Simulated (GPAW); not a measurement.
## Dielectric function and optical constants of Si2W

Aim: the dielectric function of Si2W, and the optical constants that follow from it.

Calculated with GPAW 26.7.0; DFT, LDA, plane-wave PAW (GPAW data sets), scalar-relativistic, RPA, optical limit.

### 1. The structure

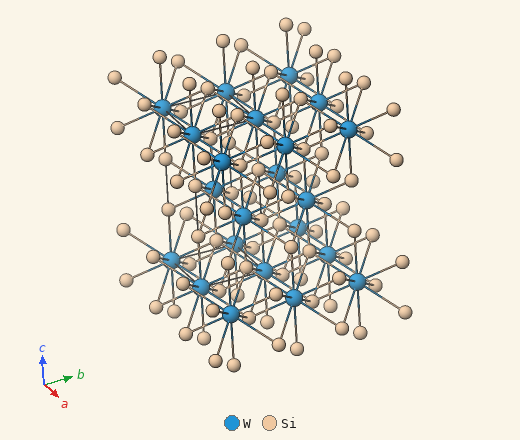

Start, viewed from a free direction; tungsten blue, silicon light orange. 2×2×1 cells are drawn. This picture shows the conventional cell, with its axes. Some periodic images of atoms are drawn too.

As a file:

```cif
data_structure
_symmetry_space_group_name_H-M 'I4/mmm'
_symmetry_Int_Tables_number 139
_cell_length_a 3.2138
_cell_length_b 3.2138
_cell_length_c 7.8299
_cell_angle_alpha 90.000
_cell_angle_beta 90.000
_cell_angle_gamma 90.000
_cell_volume 80.87
loop_
_atom_site_label
_atom_site_type_symbol
_atom_site_symmetry_multiplicity
_atom_site_Wyckoff_symbol
_atom_site_fract_x
_atom_site_fract_y
_atom_site_fract_z
_atom_site_occupancy
W1 W 2 a 0.00000 0.00000 0.00000 1
Si1 Si 4 e 0.50000 0.50000 0.16530 1
```

### 2. Ground state

The self-consistent density comes first; it also tells whether there is a gap, which decides the occupations and the need for a Drude term.

This step: DFT, LDA, plane-wave PAW (GPAW data sets), scalar-relativistic, ground state (GPAW 26.7.0).

The input, gs.py:

```python
from ase import Atoms
from ase.dft.bandgap import bandgap
from gpaw import GPAW, PW, FermiDirac

atoms = Atoms(['W', 'Si', 'Si'],
              cell=[[-1.606900000000, 1.606900000000, 3.914950000000],
                    [1.606900000000, -1.606900000000, 3.914950000000],
                    [1.606900000000, 1.606900000000, -3.914950000000]],
              scaled_positions=[[0.000000000000, 0.000000000000, 0.000000000000],
                                [0.665300000000, 0.665300000000, 0.000000000000],
                                [0.334700000000, 0.334700000000, 0.000000000000]],
              pbc=[True, True, True])
atoms.calc = GPAW(mode=PW(500), xc='LDA', kpts={'size': (10, 10, 10), 'gamma': True},
                  occupations=FermiDirac(0.05), maxiter=150, txt='gs.txt')
print('energy (eV)', atoms.get_potential_energy())
print('Fermi level (eV)', atoms.calc.get_fermi_level())
print('valence electrons', atoms.calc.get_number_of_electrons())
print('gap (eV)', bandgap(atoms.calc, output=None)[0])
print('direct gap (eV)', bandgap(atoms.calc, direct=True, output=None)[0])
atoms.calc.write('gs.gpw')
```

Started as:

```
$ OMP_NUM_THREADS=1 python gs.py
```

Numbers of over 12 decimals in the logs are rounded to 6 here.

Output:

```text
__  _  _
 | _ |_)|_||  |
 |__||  | ||/\| - 26.7.0

Versions:
  Python: 3.12.14
  ASE:    3.29.0
  Numpy:  2.5.5
  Scipy:  1.18.1
  Libxc:  7.0.0

Input parameters:
  mode=PW(ecut=500.0),
  kpts=MonkhorstPack(size=(10, 10, 10), gamma=True),
  maxiter=150,
  occupations=Occupations(name='fermi-dirac', width=0.05, fixmagmom=False),
  xc=XC(name='LDA')

Diagonalizing LCAO Hamiltonian
Converting LCAO to pw mode

       Si

       Si

       W

Atoms  # Å, Bohr magnetons
|   | symbol |         x |         y |        z |    initial magnetic moments |
| 0 |      W |  0.000000 |  0.000000 | 0.000000 | ( 0.0000,  0.0000,  0.0000) |
| 1 |     Si | -0.000000 |  0.000000 | 5.209232 | ( 0.0000,  0.0000,  0.0000) |
| 2 |     Si |  0.000000 | -0.000000 | 2.620668 | ( 0.0000,  0.0000,  0.0000) |

Unit cell  # Å
| periodic |         x |         y |         z |  lengths |     angles |
|      yes | -1.606900 |  1.606900 |  3.914950 | 4.526708 | 138.415317 |
|      yes |  1.606900 | -1.606900 |  3.914950 | 4.526708 | 138.415317 |
|      yes |  1.606900 |  1.606900 | -3.914950 | 4.526708 |  60.267513 |

Number of symmetries: 16
Symmetry operations  # r_c * U_cc + t_c -> r_c
|    | kind |            matrix            |
|  0 |  σ   |  1, 1, 1,  0, 0,-1,  0,-1, 0 |
|  1 |  C4  |  1, 1, 1,  0, 0,-1, -1, 0, 0 |
|  2 |  E   |  1, 0, 0,  0, 1, 0,  0, 0, 1 |
|  3 |  σ   |  1, 0, 0,  0, 1, 0, -1,-1,-1 |
|  4 |  σ   |  0, 1, 0,  1, 0, 0,  0, 0, 1 |
|  5 |  C2  |  0, 1, 0,  1, 0, 0, -1,-1,-1 |
|  6 |  C2  |  0, 0, 1, -1,-1,-1,  1, 0, 0 |
|  7 |  S4  |  0, 0, 1, -1,-1,-1,  0, 1, 0 |
|  8 |  C4  |  0, 0,-1,  1, 1, 1,  0,-1, 0 |
|  9 |  σ   |  0, 0,-1,  1, 1, 1, -1, 0, 0 |
| 10 |  σ   |  0,-1, 0, -1, 0, 0,  1, 1, 1 |
| 11 |  C2  |  0,-1, 0, -1, 0, 0,  0, 0,-1 |
| 12 |  C2  | -1, 0, 0,  0,-1, 0,  1, 1, 1 |
| 13 |  i   | -1, 0, 0,  0,-1, 0,  0, 0,-1 |
| 14 |  S4  | -1,-1,-1,  0, 0, 1,  1, 0, 0 |
| 15 |  C2  | -1,-1,-1,  0, 0, 1,  0, 1, 0 |

BZ-sampling:
  Number of BZ points: 1000
  Number of IBZ points: 102

  Monkhorst-Pack size: [10, 10, 10]
  Monkhorst-Pack shift: [0.05, 0.05, 0.05]

K-points  # in reciprocal-cell coordinates
|     |                                coordinates |     weight |
|   0 | (  0.00000000,   0.00000000,   0.00000000) | 0.00100000 |
|   1 | (  0.10000000,  -0.10000000,   0.00000000) | 0.00400000 |
|   2 | (  0.10000000,  -0.10000000,   0.10000000) | 0.00400000 |
|   3 | (  0.10000000,   0.00000000,   0.00000000) | 0.00800000 |
|   4 | (  0.10000000,   0.10000000,  -0.10000000) | 0.00200000 |
|   5 | (  0.20000000,  -0.20000000,   0.00000000) | 0.00400000 |
|   6 | (  0.20000000,  -0.20000000,   0.10000000) | 0.00800000 |
|   7 | (  0.20000000,  -0.20000000,   0.20000000) | 0.00400000 |
|   8 | (  0.20000000,  -0.10000000,   0.00000000) | 0.01600000 |
|   9 | (  0.20000000,  -0.10000000,   0.10000000) | 0.00800000 |
| ... |                                            |            |
| 101 | (  0.50000000,   0.50000000,   0.50000000) | 0.00100000 |

Plane wave coefficients: 1042
Cutoff: 500.0 eV

Spin-components: 1 (collinear spins)
Bands:           18
Projectors:      16
Spin-degeneracy: 2
Datatype:        complex128

Parallelization:
  kpt:    1
  domain: 1
  band:   1

Density:
  Valence electrons: 22.0
  Components: 1
  Grid points: [24 24 24]
  Charge: 0.0  # |e|

Potential:
  Grid points: [24 24 24]

species:
  W:
    name:    Tungsten
    id:
    Z:       74.0
    valence: 14
    core:    60
    charge:  0.0  # [|e|]
    compensation charges:
      type: gauss
      rc: 0.40  # [Å]
      lmax: 2
    cutoffs:
      filter: 2.36  # [Å]
      core: 3.02  # [Å]
    projectors
    | kind |    occ | energy [eV] | rcut [Å] |
    |   5s |  2.000 |     -79.053 |    1.344 |
    |   6s |  2.000 |      -5.886 |    1.344 |
    |   5p |  6.000 |     -43.417 |    1.355 |
    |   6p |  0.000 |      -1.469 |    1.355 |
    |   5d |  4.000 |      -4.693 |    1.228 |
    |    d |        |      22.518 |    1.228 |

    Using partial waves for W as LCAO basis

  Si:
    name:    Silicon
    id:
    Z:       14.0
    valence: 4
    core:    10
    charge:  0.0  # [|e|]
    compensation charges:
      type: gauss
      rc: 0.33  # [Å]
      lmax: 2
    cutoffs:
      filter: 1.86  # [Å]
      core: 2.06  # [Å]
    projectors
    | kind |    occ | energy [eV] | rcut [Å] |
    |   3s |  2.000 |     -10.878 |    1.058 |
    |   3p |  2.000 |      -4.162 |    1.058 |
    |    s |        |      16.334 |    1.058 |
    |    p |        |      23.049 |    1.058 |
    |    d |        |       0.000 |    1.058 |

    Using partial waves for Si as LCAO basis

Reference energy: -454233.532580  # eV

eigensolver:
  PPCG
  Converge bands: occupied
  niter=2

density mixing:
  MSR1-Mixer
  Pratt-step length: 0.05
  Maximum mixing coefficient: 0.75
  Old densities: 10
  SVD Regularization: 0.005
  Good broyden scale: 1.0
  Trust region scale: 1.0
  Backstep threshold: 4.0
  History deletion threshold: 6.0
  Fourier metric: weight=20.0, sigma=0.015

occupation numbers:
  Fermi-Dirac:
    width: 0.0500  # eV

poisson solver:
  ecut: 4000.0  # eV

xc functional:
  name: None

convergence criteria:
- Maximum [total energy] change in last 3 cyles: 0.0005 eV / valence electron
- Maximum integral of absolute [dens]ity change: 0.0001 electrons / valence electron
- Maximum integral of absolute [eigenst]ate change: 4e-08 eV^2 / valence electron
maximum number of iterations: 150

SCF iterations
|iter     |      energy | eigst |  dens |
|iter:   1||  -26.053640 | +0.31 |       |
|iter:   2||  -26.047280 | -2.23 | -1.20 |
|iter:   3||  -25.951159 | -2.12 | -1.23 |
|iter:   4||  -25.955563 | -3.24 | -1.82 |
|iter:   5||  -25.956741c| -3.62 | -2.27 |
|iter:   6||  -25.956064c| -3.96 | -2.55 |
|iter:   7||  -25.956053c| -5.85 | -3.31 |
|iter:   8||  -25.956053c| -7.73c| -4.04c|

Converged in 8 steps
SCF loop duration: 42.708 s (5.339 s/step)
Energy contributions relative to reference atoms: (reference = -454233.532580)

Energy contributions:
  Kinetic:          19.227653
  Coulomb:         -15.357239
  Zero:             -0.120560
  External:          0.000000
  Xc:              -29.704180
  Entropy:          -0.003454
  Spinorbit:         0.000000
  ----------------------------
  Free energy:     -25.957780
  Extrapolated:    -25.956053

dipole moment: (-12.962619, -12.962619, 2.448846)  # |e|*Ang

Fermi level: 12.400
Eigenvalues  # (at kpt = [0.000, 0.000, 0.000])
| band index |      eig [eV] | occ [0-2] |
|          0 |       -61.201 |     2.000 |
|        ... |               |           |
|          2 |       -25.694 |     2.000 |
|          3 |       -25.694 |     2.000 |
|          4 |        -1.594 |     2.000 |
|          5 |         5.603 |     2.000 |
|          6 |         8.686 |     2.000 |
|          7 |         9.078 |     2.000 |
|          8 |         9.586 |     2.000 |
|          9 |         9.586 |     2.000 |
|         10 |        13.013 |     0.000 |
|         11 |        15.133 |     0.000 |
|         12 |        15.499 |     0.000 |
|         13 |        15.499 |     0.000 |
|         14 |        16.993 |     0.000 |
|         15 |        18.073 |     0.000 |
|         16 |        18.073 |     0.000 |
|         17 |        21.018 |     0.000 |

No gap
No difference between direct/indirect transitions

--- standard output ---
energy (eV) -25.956053
Fermi level (eV) 12.400079
valence electrons 22.0
gap (eV) 0.0
direct gap (eV) 0.0
```

Wall time 47 s (1 thread of Arm Neoverse V1, shared host); peak memory 0.19 GiB.

Read-outs, printed or worked out from the files:

* energy: -25.96 eV
* Fermi energy: 12.40 eV
* electrons: 22

There are states at the Fermi level within the smearing, so the occupations stay smeared and the carriers get a Drude term.

### 3. Bands for the response

The response needs many more empty bands than the density does.

This step: DFT, LDA, plane-wave PAW (GPAW data sets), scalar-relativistic, bands at fixed density (GPAW 26.7.0).

The input, nscf.py:

```python
from ase.dft.bandgap import bandgap
from gpaw import GPAW, FermiDirac

calc = GPAW('gs.gpw').fixed_density(kpts={'size': (13, 13, 13), 'gamma': True}, nbands=49, convergence={'bands': 43},
                                    occupations=FermiDirac(0.05), txt='nscf.txt')
print('gap (eV)', bandgap(calc, output=None)[0])
print('direct gap (eV)', bandgap(calc, direct=True, output=None)[0])
print('top band over the Fermi level (eV)', min(calc.get_eigenvalues(kpt=k)[42] for k in range(len(calc.get_ibz_k_points()))) - calc.get_fermi_level())
calc.write('full.gpw', mode='all')
```

Started as:

```
$ OMP_NUM_THREADS=1 python nscf.py
```

Output:

```text
Diagonalizing LCAO Hamiltonian
Converting LCAO to pw mode
convergence criteria:
- Maximum integral of absolute [eigenst]ate change: 4e-08 eV^2 / valence electron
maximum number of iterations: 150

SCF iterations
|iter     |      energy | eigst |  dens |
|iter:   1||             | +3.56 |       |
|iter:   2||             | +2.25 |       |
|iter:   3||             | +1.23 |       |
|iter:   4||             | -0.02 |       |
|iter:   5||             | -1.11 |       |
|iter:   6||             | -2.24 |       |
|iter:   7||             | -3.12 |       |
|iter:   8||             | -4.21 |       |
|iter:   9||             | -5.11 |       |
|iter:  10||             | -6.22 |       |
|iter:  11||             | -7.01 |       |
|iter:  12||             | -7.59c|       |
SCF steps: 12
  __  _  _
 | _ |_)|_||  |
 |__||  | ||/\| - 26.7.0

Versions:
  Python: 3.12.14
  ASE:    3.29.0
  Numpy:  2.5.5
  Scipy:  1.18.1
  Libxc:  7.0.0

Input parameters:
  mode=PW(ecut=500.0),
  convergence={'bands': 43},
  gpts=array([24, 24, 24]),
  kpts=MonkhorstPack(size=(13, 13, 13), gamma=True),
  maxiter=150,
  nbands=49,
  occupations=Occupations(name='fermi-dirac', width=0.05, fixmagmom=False),
  parallel={},
  xc=XC(name='LDA')

--- standard output ---
gap (eV) 0.0
direct gap (eV) 0.0
top band over the Fermi level (eV) 34.560753
```

The job ended after 5.1 min (1 thread; peak memory 0.37 GiB).

### 4. Dielectric function, RPA

Transitions between filled and empty bands, summed over the zone, give the optical response, so mesh, band count and broadening shape it.

The induced potential is part of this response.

This step: DFT, LDA, plane-wave PAW (GPAW data sets), scalar-relativistic, RPA, optical limit (GPAW 26.7.0).

The input, df.py:

```python
from gpaw.response.df import DielectricFunction

df = DielectricFunction('full.gpw', frequencies={'type': 'nonlinear', 'domega0': 0.03, 'omega2': 8},
                        ecut=50,
                        eta=0.15,
                        nbands=43,
                        rate=0.05,
                        txt='df.txt')
for direction in ['x', 'z']:
    df.get_dielectric_function(xc='RPA', direction=direction, filename=f'df_{direction}.csv')
```

Started as:

```
$ OMP_NUM_THREADS=1 python df.py
```

Output:

```text
Using integrator: PointIntegrator
NonLinearFrequencyDescriptor(from 0.000 to 114.687 eV, 552 points)
Nonperiodic BCs:  [False False False]
Using integrator: PointIntegrator
NonLinearFrequencyDescriptor(from 0.000 to 114.687 eV, 552 points)
Nonperiodic BCs:  [False False False]
Using integrator: PointIntegrator

Calculating chi0 body with:
    Ground state adapter containing:
    Number of spins: 1
    Number of kpoints: 2197
    Number of irreducible kpoints: 196
    Number of completely occupied states: 9
    Number of partially occupied states: 12

    Linear response parametrization:
    q_c: [0.0, 0.0, 0.0]
    Number of frequency points: 552
    Planewave cutoff: 50.0
    Number of bands: 43
    Number of planewaves: 33
    Broadening (eta): 0.15

Integrating chi0 body.

Symmetries of q_c:
    Direct symmetries (Uq -> q): 16
    Indirect symmetries (TUq -> q): 0
In total 16 allowed symmetries.

196 groups of equivalent kpoints. 91.078744% reduction.

Integral kind: spectral function

Calculating chi0 optical extensions with:
    Ground state adapter containing:
    Number of spins: 1
    Number of kpoints: 2197
    Number of irreducible kpoints: 196
    Number of completely occupied states: 9
    Number of partially occupied states: 12

    Linear response parametrization:
    Number of frequency points: 552
    Planewave cutoff: 50.0
    Number of bands: 43
    Number of planewaves: 33
    Broadening (eta): 0.15
Integrating chi0 head and wings.

Symmetries of q_c:
    Direct symmetries (Uq -> q): 16
    Indirect symmetries (TUq -> q): 0
In total 16 allowed symmetries.

196 groups of equivalent kpoints. 91.078744% reduction.

Integral kind: spectral function wings

Calculating drude chi0 with:
    Number of frequency points:552
    Plasma frequency decay rate: 0.05 eV

    Ground state adapter containing:
    Number of spins: 1
    Number of kpoints: 2197
    Number of irreducible kpoints: 196
    Number of completely occupied states: 9
    Number of partially occupied states: 12

Symmetries of q_c:
    Direct symmetries (Uq -> q): 16
    Indirect symmetries (TUq -> q): 0
In total 16 allowed symmetries.

196 groups of equivalent kpoints. 91.078744% reduction.

Integral kind: intraband
Plasma frequency:
[[1.56+0.j 0.  +0.j 0.  +0.j]
 [0.  +0.j 1.56+0.j 0.  -0.j]
 [0.  +0.j 0.  -0.j 3.06-0.j]]
```

Wall time 62 s (1 thread); peak memory 0.27 GiB.

Some rows of df_x.csv (energy; Re and Im without local fields; Re and Im with them):

```text
0.000000, 1000.370254, 0.000000, 999.880446, 0.000000
0.460735, 10.435313, 4.313268, 9.944256, 4.271074
0.943989, 18.807629, 2.409977, 18.316578, 2.386419
1.451455, 20.805928, 5.053136, 20.212061, 4.979237
1.984998, 23.504434, 6.848376, 22.604403, 6.511663
2.546682, 22.318405, 14.008773, 21.763457, 12.936869
3.138794, 18.429956, 15.492884, 18.563414, 14.506999
3.763875, 18.709362, 22.752837, 19.355394, 21.901394
4.424758, 9.599639, 23.136563, 10.195766, 23.023345
5.124608, 1.153998, 26.995262, 1.679733, 27.233807
5.866977, -4.574731, 20.797297, -4.457060, 20.881258
6.655862, -10.273302, 15.658522, -10.189863, 15.940348
7.495775, -9.374036, 8.209111, -9.424186, 8.376450
8.391833, -6.799166, 4.895026, -6.938144, 4.960565
9.349861, -5.225362, 3.662829, -5.310559, 3.635564
10.376517, -4.331058, 2.004609, -4.374886, 1.988279
11.479449, -3.128128, 1.444244, -3.159271, 1.421472
12.667487, -2.356442, 1.034164, -2.380072, 1.018885
13.950874, -1.853610, 0.728509, -1.875165, 0.726409
```

Sum at mesh points, not converged in k. The Im ε by photon energy; read off at these points:

```
photon energy (eV)  E ∥ x  E ∥ z
               1.0   2.66   2.81
               2.0   6.63   14.9
               2.9   15.3   35.5
               3.0   14.4   33.3
               4.0   25.0   19.7
               5.0   27.2   19.4
               6.0   20.1   17.2
               7.0   12.4   15.6
               8.0   6.14   7.22
               9.0   3.63   3.73
              10.0   2.75   2.26
              11.0   1.71   1.41
              12.0   1.37  0.919
              13.0  0.966  0.656
```

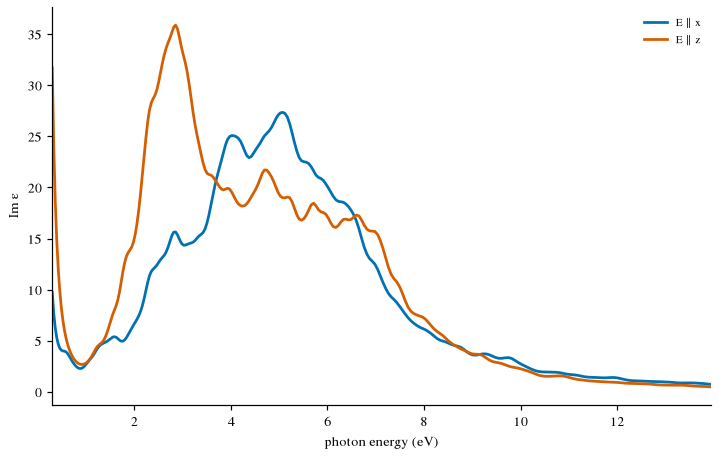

Im ε against photon energy.

(Part 1 of 2 ends here.)

[Machine, clock and banner lines and Python warnings are left out of the logs.]

[Logs are printed without paths, hosts, clocks, repeated set-up lines and the standing remarks that a program may print on its own settings, such as how far it seeks lower states.]

[Hosts, paths, dates, database ids (printed as entryN), source tags and the programs' standing remarks are cut or masked in the printed files.]
